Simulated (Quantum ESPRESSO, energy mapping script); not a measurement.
## TiBr2 monolayer: J from the energies of magnetic orders

How strongly do the moments of TiBr2 monolayer couple under PBE+U (3 eV), QE, GBRV? The plan is to run several orders and fit a Heisenberg model.

Program: Quantum ESPRESSO 7.5. Level of theory: PBE with U = 3 eV on Ti d, ortho-atomic projectors; plane waves, U on orthogonalised atomic orbitals unless named otherwise, collinear spin, no spin–orbit coupling. Results are calculated unless marked as measured.

**1. Starting point**

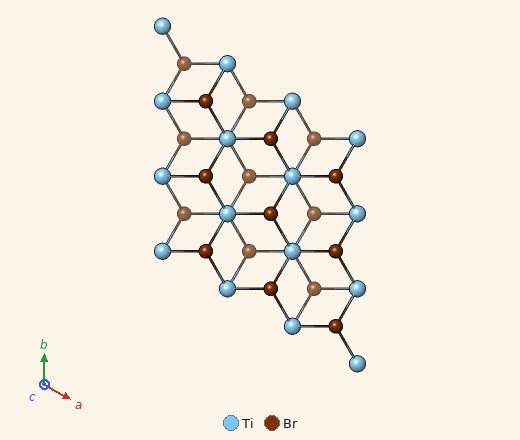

The cell as given, from above (titanium blue, bromine brown). 3×3×1 cells are drawn. Some periodic images of atoms are drawn too.

The cell holds 3 atoms: 1 Ti and 2 Br. Its edges and angles: a = 3.629 Å, b = 3.629 Å, c = 18.246 Å, α = 90.0°, β = 90.0°, γ = 120.0°. It derives from TiBr2. one layer cut from the bulk crystal, unrelaxed, 15 A of vacuum. Vacuum lies along c.

A Hubbard U penalises fractional filling of the shell. It raises the cost of virtual hops to the neighbours, so couplings that rest on such hops usually weaken. These runs use Quantum ESPRESSO.

**2. A first run with parallel moments**

One run in the crystal's own cell, under PBE with U = 2.4 eV on Ti d, ortho-atomic projectors, Quantum ESPRESSO with GBRV potentials, shows which elements keep a moment. Transition or f elements with 0.3 μB or more enter the spin model; moments induced on other atoms do not.

pw.in reads:

```
&control
  calculation = 'scf'
  prefix = 'pw'
  outdir = './tmp/'
  pseudo_dir = './pseudo/'
  verbosity = 'low'
/
&system
  ibrav = 0
  nat = 3
  ntyp = 2
  ecutwfc = 45
  ecutrho = 360
  nbnd = 22
  occupations = 'smearing'
  smearing = 'fd'
  degauss = 0.00367493
  nspin = 2
  starting_magnetization(1) = 0.0833
/
&electrons
  conv_thr = 7.5e-09
  electron_maxstep = 120
  mixing_beta = 0.3
  mixing_mode = 'plain'
/
ATOMIC_SPECIES
  Ti 47.8670 Ti.upf
  Br 79.9040 Br.upf
CELL_PARAMETERS angstrom
  3.62899989 0.00000000 0.00000000
  -1.81449994 3.14280610 0.00000000
  0.00000000 0.00000000 18.24600000
ATOMIC_POSITIONS crystal
  Ti 0.00000000 0.00000000 0.50000000
  Br 0.66666667 0.33333333 0.58895100
  Br 0.33333333 0.66666667 0.41104900
K_POINTS automatic
  8 8 1 0 0 0
HUBBARD {ortho-atomic}
U Ti-3d 2.4
```

The run is started by

```
OMP_NUM_THREADS=1 mpirun -n 4 pw.x -nk 4 -in pw.in > pw.out
```

Log:

```text
Program PWSCF v.7.5 starts
[...]
unit-cell volume          =    1404.3288 (a.u.)^3
     number of atoms/cell      =            3
[...]
number of electrons       =        26.00
     number of Kohn-Sham states=           22
     kinetic-energy cutoff     =      45.0000  Ry
     charge density cutoff     =     360.0000  Ry
     scf convergence threshold =      7.5E-09
[...]
Exchange-correlation=  SLA  PW   PBX  PBC
[...]
Hubbard projectors: ortho-atomic
     Hubbard parameters of DFT+U (Dudarev formulation) in eV:
[...]
atomic species   magnetization
[...]
12 Sym. Ops., with inversion, found
[...]
number of k points=    10  Fermi-Dirac smearing, width (Ry)=  0.0037
[...]
Number of occupied Hubbard levels =    1.0000
     Atomic wfc used for Hubbard projectors are orthogonalized
[...]
iteration #  1     ecut=    45.00 Ry     beta= 0.30
[...]
Number of occupied Hubbard levels =    3.0042
[...]
total energy              =    -212.90246846 Ry
     estimated scf accuracy    <       0.55400107 Ry
     total magnetization       =     1.69 Bohr mag/cell
     absolute magnetization    =     1.74 Bohr mag/cell
     iteration #  2     ecut=    45.00 Ry     beta= 0.30
[...]
total energy              =    -213.04145748 Ry
     estimated scf accuracy    <       0.08536030 Ry
     total magnetization       =     1.89 Bohr mag/cell
     absolute magnetization    =     1.90 Bohr mag/cell
     iteration #  3     ecut=    45.00 Ry     beta= 0.30
[...]
total energy              =    -213.06160815 Ry
     estimated scf accuracy    <       0.01607876 Ry
     total magnetization       =     2.00 Bohr mag/cell
     absolute magnetization    =     2.03 Bohr mag/cell
[...]
total energy              =    -213.06532042 Ry
[...]
iteration # 24     ecut=    45.00 Ry     beta= 0.30
[...]
total energy              =    -213.06532434 Ry
     estimated scf accuracy    <       0.00000001 Ry
     total magnetization       =     2.00 Bohr mag/cell
     absolute magnetization    =     2.07 Bohr mag/cell
     iteration # 25     ecut=    45.00 Ry     beta= 0.30
[...]
Magnetic moment per site  (integrated on atomic sphere of radius R)
     atom   1 (R=0.301)  charge= 10.0573  magn=  1.5310
     atom   2 (R=0.301)  charge=  5.1826  magn=  0.0010
     atom   3 (R=0.301)  charge=  5.1826  magn=  0.0010
     End of self-consistent calculation
     =================== HUBBARD OCCUPATIONS ===================
     ------------------------ ATOM    1 ------------------------
     Tr[ns(  1)] (up, down, total) =   2.20500  0.31064  2.51563
     Atomic magnetic moment for atom   1 =   1.89436
     SPIN  1
     eigenvalues:
       0.142  0.142  0.583  0.583  0.757
     eigenvectors (columns):
       0.000  0.000  0.000 -0.000  1.000
       0.002  0.811 -0.512 -0.281 -0.000
[...]
occupation matrix ns (before diag.):
[...]
SPIN  2
     eigenvalues:
[...]
eigenvectors (columns):
[...]
occupation matrix ns (before diag.):
[...]
0.000 -0.000 -0.042  0.055  0.000
      -0.000 -0.042  0.000  0.000  0.055
     Number of occupied Hubbard levels =    2.5156
 ------ SPIN UP ------------
          k = 0.0000 0.0000 0.0000 (  7219 PWs)   bands (ev):
   -57.9396 -34.2568 -34.2568 -34.1728 -16.8921 -16.4208  -6.4089  -4.0247
    -3.7846  -3.7846  -2.7343  -2.7343  -0.9024  -0.5037  -0.5037   2.2622
     2.2622   2.4898   3.6205   3.8215   4.0721   5.1223
          k = 0.0000 0.1443 0.0000 (  7199 PWs)   bands (ev):
   -57.9389 -34.2668 -34.2591 -34.1706 -16.7941 -16.3710  -6.2528  -4.4850
[...]
2.2805   3.0483   3.9813   4.1064   4.8458   5.3469
          k = 0.0000 0.2887 0.0000 (  7153 PWs)   bands (ev):
[...]
2.3647   3.9716   4.5753   4.7816   5.4638   5.7244
[...]
k = 0.0000-0.5774 0.0000 (  7176 PWs)   bands (ev):
[...]
------ SPIN DOWN ----------
[...]
k = 0.0000-0.5774 0.0000 (  7176 PWs)   bands (ev):
[...]
k = 0.2500 0.4330 0.0000 (  7143 PWs)   bands (ev):
[...]
3.6776   5.6836   5.7645   5.8672   6.6931   7.4382
          k = 0.2500 0.5774 0.0000 (  7134 PWs)   bands (ev):
   -56.3613 -32.7987 -32.7786 -32.4837 -16.0361 -16.0339  -5.8150  -5.4852
    -4.9934  -4.6033  -4.3228  -4.2736   2.3150   2.9314   3.1823   3.3048
     3.5296   5.6006   5.8877   6.5459   7.4276   7.7630
     the Fermi energy is     0.0624 ev
!    total energy              =    -213.06532487 Ry
     estimated scf accuracy    <          8.4E-10 Ry
     smearing contrib. (-TS)   =      -0.00142066 Ry
     internal energy E=F+TS    =    -213.06390421 Ry
     The total energy is F=E-TS. E is the sum of the following terms:
     one-electron contribution =    -737.00987494 Ry
     hartree contribution      =     370.15640647 Ry
     xc contribution           =     -70.54594352 Ry
     ewald contribution        =     224.23009634 Ry
     Hubbard energy            =       0.10541145 Ry
     total magnetization       =     2.00 Bohr mag/cell
     absolute magnetization    =     2.07 Bohr mag/cell
     convergence has been achieved in  25 iterations
=------------------------------------------------------------------------------=
   JOB DONE.
=------------------------------------------------------------------------------=
```

Run time: 64 s. Hardware: 4 MPI ranks of Arm Neoverse V2, shared host; peak memory 1.1 GiB.

Spin moment in the sphere by atom:

```tsv
atom	spin moment in the sphere (μB)
Ti1	1.53
Br2	0.00
Br3	0.00
```

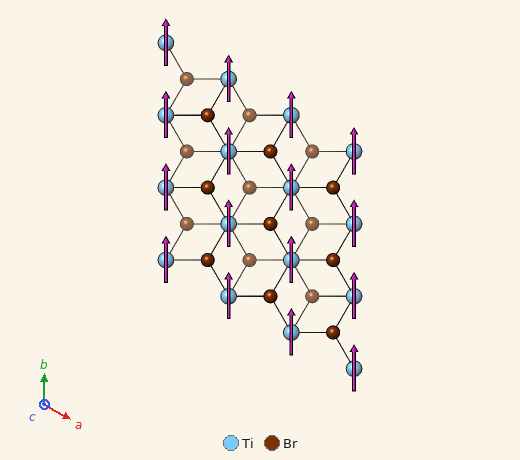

Spin moment in the sphere as arrows, the longest 1.53 μB. Up and down stand for the sign. Arrows give size and sign along the axis of quantisation, drawn up and down the page. 3×3×1 cells are drawn. Some periodic images of atoms are drawn too.

The run ends ferromagnetic; Ti carries the moments.

**3. Parallel start in cell A (6 atoms)**

Each cell gets its own parallel run on the same mesh, so that most of the mesh error cancels in the differences.

The potential files are GBRV's for PBE; pw.x takes the functional from them.

pw.in reads:

```
&control
  calculation = 'scf'
  prefix = 'pw'
  outdir = './tmp/'
  pseudo_dir = './pseudo/'
  verbosity = 'low'
/
&system
  ibrav = 0
  nat = 6
  ntyp = 2
  ecutwfc = 45
  ecutrho = 360
  nbnd = 39
  occupations = 'smearing'
  smearing = 'fd'
  degauss = 0.00367493
  nspin = 2
  starting_magnetization(1) = 0.0833
/
&electrons
  conv_thr = 1.5e-08
  electron_maxstep = 120
  mixing_beta = 0.3
  mixing_mode = 'plain'
/
ATOMIC_SPECIES
  Ti 47.8670 Ti.upf
  Br 79.9040 Br.upf
CELL_PARAMETERS angstrom
  3.62899989 0.00000000 0.00000000
  -3.62899989 6.28561219 0.00000000
  0.00000000 0.00000000 18.24600000
ATOMIC_POSITIONS crystal
  Ti 0.00000000 0.00000000 0.50000000
  Ti 0.00000000 0.50000000 0.50000000
  Br 0.66666667 0.16666667 0.58895100
  Br 0.66666667 0.66666667 0.58895100
  Br 0.33333333 0.33333333 0.41104900
  Br 0.33333333 0.83333333 0.41104900
K_POINTS automatic
  12 6 1 0 0 0
HUBBARD {ortho-atomic}
U Ti-3d 3
```

Log:

```text
[banner, memory and clock lines left out]
Program PWSCF v.7.5 starts
[...]
unit-cell volume          =    2808.6577 (a.u.)^3
     number of atoms/cell      =            6
[...]
number of electrons       =        52.00
     number of Kohn-Sham states=           39
     kinetic-energy cutoff     =      45.0000  Ry
     charge density cutoff     =     360.0000  Ry
     scf convergence threshold =      1.5E-08
[...]
Exchange-correlation=  SLA  PW   PBX  PBC
[...]
Hubbard projectors: ortho-atomic
     Hubbard parameters of DFT+U (Dudarev formulation) in eV:
[...]
atomic species   magnetization
[...]
4 Sym. Ops., with inversion, found
[...]
number of k points=    25  Fermi-Dirac smearing, width (Ry)=  0.0037
[...]
Number of occupied Hubbard levels =    2.0000
     Atomic wfc used for Hubbard projectors are orthogonalized
[...]
iteration #  1     ecut=    45.00 Ry     beta= 0.30
[...]
Number of occupied Hubbard levels =    5.9008
[...]
total energy              =    -425.77992595 Ry
     estimated scf accuracy    <       1.01620584 Ry
     total magnetization       =     3.54 Bohr mag/cell
     absolute magnetization    =     3.66 Bohr mag/cell
     iteration #  2     ecut=    45.00 Ry     beta= 0.30
[...]
total energy              =    -426.04828506 Ry
     estimated scf accuracy    <       0.12790441 Ry
     total magnetization       =     4.00 Bohr mag/cell
     absolute magnetization    =     4.03 Bohr mag/cell
     iteration #  3     ecut=    45.00 Ry     beta= 0.30
[...]
total energy              =    -426.08012654 Ry
     estimated scf accuracy    <       0.04125257 Ry
     total magnetization       =     4.00 Bohr mag/cell
     absolute magnetization    =     4.07 Bohr mag/cell
     iteration #  4     ecut=    45.00 Ry     beta= 0.30
[...]
total energy              =    -426.11048865 Ry
     estimated scf accuracy    <       0.03993947 Ry
     total magnetization       =     4.00 Bohr mag/cell
     absolute magnetization    =     4.10 Bohr mag/cell
     iteration #  5     ecut=    45.00 Ry     beta= 0.30
[...]
total energy              =    -426.14579278 Ry
     estimated scf accuracy    <       0.03526319 Ry
     total magnetization       =     4.00 Bohr mag/cell
     absolute magnetization    =     4.10 Bohr mag/cell
     iteration #  6     ecut=    45.00 Ry     beta= 0.30
[...]
total energy              =    -426.14506503 Ry
     estimated scf accuracy    <       0.01856134 Ry
     total magnetization       =     4.00 Bohr mag/cell
     absolute magnetization    =     4.10 Bohr mag/cell
     iteration #  7     ecut=    45.00 Ry     beta= 0.30
[...]
total energy              =    -426.14887631 Ry
     estimated scf accuracy    <       0.00172410 Ry
     total magnetization       =     4.00 Bohr mag/cell
     absolute magnetization    =     4.13 Bohr mag/cell
     iteration #  8     ecut=    45.00 Ry     beta= 0.30
[...]
total energy              =    -426.14960172 Ry
     estimated scf accuracy    <       0.00087247 Ry
     total magnetization       =     4.00 Bohr mag/cell
     absolute magnetization    =     4.12 Bohr mag/cell
     iteration #  9     ecut=    45.00 Ry     beta= 0.30
[...]
total energy              =    -426.15012788 Ry
     estimated scf accuracy    <       0.00010810 Ry
     total magnetization       =     4.00 Bohr mag/cell
     absolute magnetization    =     4.12 Bohr mag/cell
     iteration # 10     ecut=    45.00 Ry     beta= 0.30
[...]
total energy              =    -426.15023116 Ry
     estimated scf accuracy    <       0.00020753 Ry
     total magnetization       =     4.00 Bohr mag/cell
     absolute magnetization    =     4.12 Bohr mag/cell
     iteration # 11     ecut=    45.00 Ry     beta= 0.30
[...]
total energy              =    -426.15037758 Ry
     estimated scf accuracy    <       0.00003117 Ry
     total magnetization       =     4.00 Bohr mag/cell
     absolute magnetization    =     4.11 Bohr mag/cell
     iteration # 12     ecut=    45.00 Ry     beta= 0.30
[...]
total energy              =    -426.15038650 Ry
     estimated scf accuracy    <       0.00000220 Ry
     total magnetization       =     4.00 Bohr mag/cell
     absolute magnetization    =     4.11 Bohr mag/cell
     iteration # 13     ecut=    45.00 Ry     beta= 0.30
[...]
total energy              =    -426.15039008 Ry
     estimated scf accuracy    <       0.00000021 Ry
     total magnetization       =     4.00 Bohr mag/cell
     absolute magnetization    =     4.11 Bohr mag/cell
     iteration # 14     ecut=    45.00 Ry     beta= 0.30
[...]
total energy              =    -426.15039040 Ry
[...]
Atomic magnetic moment for atom   2 =   1.91600
     SPIN  1
     eigenvalues:
[...]
eigenvectors (columns):
[...]
occupation matrix ns (before diag.):
[...]
SPIN  2
     eigenvalues:
[...]
eigenvectors (columns):
[...]
occupation matrix ns (before diag.):
       0.027 -0.000 -0.000 -0.000  0.000
      -0.000  0.081 -0.000  0.000 -0.039
      -0.000 -0.000  0.081 -0.039  0.000
      -0.000  0.000 -0.039  0.048 -0.000
       0.000 -0.039  0.000 -0.000  0.048
     Number of occupied Hubbard levels =    4.9710
 ------ SPIN UP ------------
          k = 0.0000 0.0000 0.0000 ( 14395 PWs)   bands (ev):
   -57.6243 -57.6190 -34.1087 -34.0936 -33.9100 -33.8568 -33.8408 -33.8402
   -16.8267 -16.3627 -16.0491 -16.0237  -6.6491  -6.1775  -5.8675  -4.4083
    -4.3356  -4.1127  -3.9642  -3.6797  -3.6527  -3.6527  -2.6868  -2.6867
    -1.7541  -1.5521  -1.5517  -0.4519   1.2185   2.0249   2.5895   2.7122
     2.7129   2.8971   3.3805   3.6454   3.8024   3.8973   4.1320
          k = 0.0000 0.0962 0.0000 ( 14351 PWs)   bands (ev):
   -57.6239 -57.6193 -34.1077 -34.0946 -33.9054 -33.8557 -33.8449 -33.8419
   -16.7822 -16.3395 -16.1227 -16.0334  -6.4825  -6.1131  -5.7725  -4.6355
    -4.1746  -4.1425  -4.0590  -3.6625  -3.6587  -3.6228  -3.0986  -2.8481
    -1.7340  -1.4936  -1.4144  -0.5080   1.2649   1.9415   2.5332   2.7129
     2.8775   2.8789   3.2049   3.8571   3.9316   4.0522   4.2546
          k = 0.0000 0.1925 0.0000 ( 14308 PWs)   bands (ev):
   -57.6230 -57.6203 -34.1049 -34.0973 -33.8927 -33.8578 -33.8528 -33.8448
   -16.6570 -16.2815 -16.2752 -16.0949  -6.0494  -5.9406  -5.5263  -4.8563
[...]
2.8279   2.8280   3.4888   4.2026   4.3209   4.3310   4.6443
          k = 0.0000-0.2887 0.0000 ( 14306 PWs)   bands (ev):
[...]
2.7694   2.7705   4.0870   4.0872   4.6281   4.6282   4.8144
          k = 0.0833 0.0481 0.0000 ( 14358 PWs)   bands (ev):
[...]
2.7936   2.8790   3.3274   3.8571   3.9316   4.2058   4.3131
          k = 0.0833 0.1443 0.0000 ( 14327 PWs)   bands (ev):
[...]
2.7294   3.0837   3.3358   4.1072   4.1927   4.4677   4.5946
          k = 0.0833 0.2406 0.0000 ( 14333 PWs)   bands (ev):
[...]
2.6566   2.7896   3.9256   4.4616   4.5002   4.6711   4.8843
          k = 0.1667 0.0962 0.0000 ( 14324 PWs)   bands (ev):
[...]
2.7284   3.2433   3.4889   4.2026   4.3209   4.8048   4.8535
          k = 0.1667 0.1925 0.0000 ( 14324 PWs)   bands (ev):
[...]
2.6572   3.0353   3.9257   4.5002   4.6710   4.9718   5.1076
          k = 0.1667 0.2887 0.0000 ( 14362 PWs)   bands (ev):
[...]
2.7499   2.7503   4.4918   4.4918   4.9228   4.9229   5.1178
          k = 0.1667 0.0000 0.0000 ( 14333 PWs)   bands (ev):
[...]
k = 0.2500-0.0481 0.0000 ( 14298 PWs)   bands (ev):
[...]
[... cut ...]
[...]
k = 0.4167-0.0481 0.0000 ( 14298 PWs)   bands (ev):
[...]
k =-0.5000-0.2887 0.0000 ( 14352 PWs)   bands (ev):
[...]
k =-0.5000-0.1925 0.0000 ( 14306 PWs)   bands (ev):
[...]
k =-0.5000-0.0962 0.0000 ( 14306 PWs)   bands (ev):
[...]
k =-0.5000-0.5774 0.0000 ( 14286 PWs)   bands (ev):
[...]
------ SPIN DOWN ----------
[...]
k = 0.0000-0.2887 0.0000 ( 14306 PWs)   bands (ev):
[...]
k = 0.2500 0.2406 0.0000 ( 14333 PWs)   bands (ev):
[...]
k = 0.2500-0.0481 0.0000 ( 14298 PWs)   bands (ev):
[...]
k = 0.3333 0.1925 0.0000 ( 14290 PWs)   bands (ev):
[...]
k = 0.3333 0.2887 0.0000 ( 14312 PWs)   bands (ev):
[...]
k = 0.3333-0.0962 0.0000 ( 14307 PWs)   bands (ev):
[...]
k = 0.3333-0.0000 0.0000 ( 14318 PWs)   bands (ev):
[...]
k = 0.4167 0.2406 0.0000 ( 14299 PWs)   bands (ev):
[...]
k = 0.4167 0.4330 0.0000 ( 14318 PWs)   bands (ev):
[...]
k = 0.4167-0.0481 0.0000 ( 14298 PWs)   bands (ev):
[...]
3.9724   4.2442   5.3001   5.5013   5.6722   5.7027   6.1259
          k =-0.5000-0.2887 0.0000 ( 14352 PWs)   bands (ev):
[...]
4.3102   4.3105   4.5359   4.5363   4.5869   4.5872   6.0352
          k =-0.5000-0.1925 0.0000 ( 14306 PWs)   bands (ev):
[...]
4.3417   4.3425   4.7936   4.7936   4.8261   4.8263   6.2618
          k =-0.5000-0.0962 0.0000 ( 14306 PWs)   bands (ev):
[...]
2.1846   2.1850   3.2906   3.2909   3.4388   3.4389   4.0498   4.0505
     4.2595   4.2610   5.3194   5.3195   5.5143   5.5147   6.1714
          k =-0.5000-0.5774 0.0000 ( 14286 PWs)   bands (ev):
   -56.0267 -56.0260 -32.9169 -32.9163 -32.1110 -32.1091 -32.0780 -32.0776
   -16.0610 -16.0605 -15.9935 -15.9930  -5.7446  -5.7442  -5.4071  -5.4068
    -4.6522  -4.6516  -4.4187  -4.4184  -4.2756  -4.2752  -4.0362  -4.0358
     2.5762   2.5765   2.9741   2.9746   3.3357   3.3359   4.0355   4.0365
     4.2259   4.2278   5.7490   5.7492   5.8889   5.9615   5.9620
     the Fermi energy is     0.4075 ev
!    total energy              =    -426.15039069 Ry
     estimated scf accuracy    <       0.00000001 Ry
     smearing contrib. (-TS)   =      -0.00000000 Ry
     internal energy E=F+TS    =    -426.15039069 Ry
     The total energy is F=E-TS. E is the sum of the following terms:
     one-electron contribution =   -1474.39273088 Ry
     hartree contribution      =     740.90275231 Ry
     xc contribution           =    -141.26175360 Ry
     ewald contribution        =     448.46019366 Ry
     Hubbard energy            =       0.14114782 Ry
     total magnetization       =     4.00 Bohr mag/cell
     absolute magnetization    =     4.11 Bohr mag/cell
     convergence has been achieved in  15 iterations
```

The job ended after 4.3 min (4 MPI ranks; peak memory 2.5 GiB; 17 min of CPU time).

Spin moment in the sphere by atom:

```tsv
atom	spin moment in the sphere (μB)
Ti1	1.59
Ti2	1.59
Br3	0.00
Br4	0.00
Br5	0.00
Br6	0.00
```

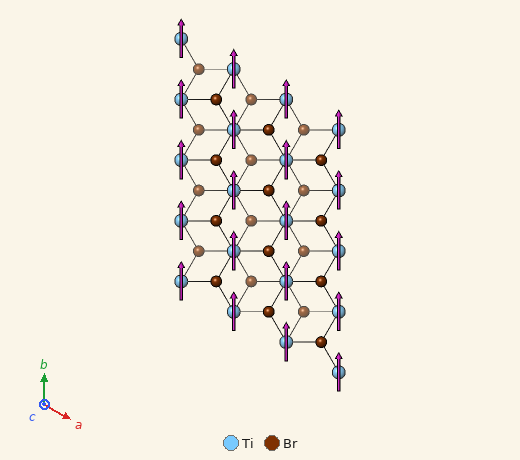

Spin moment in the sphere as arrows, the longest 1.59 μB. Up and down stand for the sign. Arrows give size and sign along the axis of quantisation, drawn up and down the page. 3×2×1 cells are drawn. Some periodic images of atoms are drawn too.

The run ends ferromagnetic.

(Part 1 of 2 ends here.)

[Logs and program files are shortened in this print: banners, set-up blocks, solver, clock and traceback lines can be left out without a mark of their own.]

[Logs are printed without paths, hosts, clocks, repeated set-up lines and the standing remarks that a program may print on its own settings, such as how far it seeks lower states.]

[Hosts, paths, dates, database ids (printed as entryN), source tags and the programs' standing remarks are cut or masked in the printed files.]

[Where a cell is said to come from a database of computed structures, the database is the Materials Project.]
